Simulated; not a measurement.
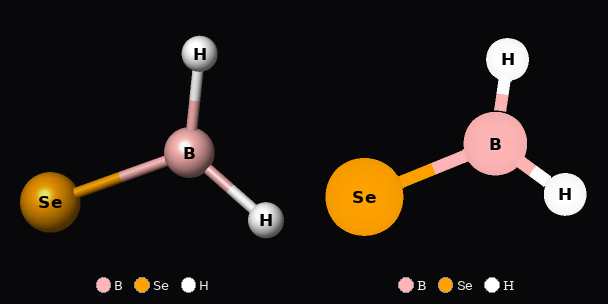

Figure made from data computed with an electronic-structure code.

Both panels show the same species.

State: neutral, doublet.

Question: Give the formula.

Answer: BH2Se, 4 atoms: 1 boron, 2 hydrogen and 1 selenium.

Question: How many sets of symmetry-equivalent atoms are there?

Answer: 3: 1 B, 1 Se, 2 H.

Run time: the PBE0-D4/def2-TZVP run behind this (4 atoms in its input) took 11 s on 2 threads of Arm Neoverse V1. The host was shared with other jobs. The program was a development build.
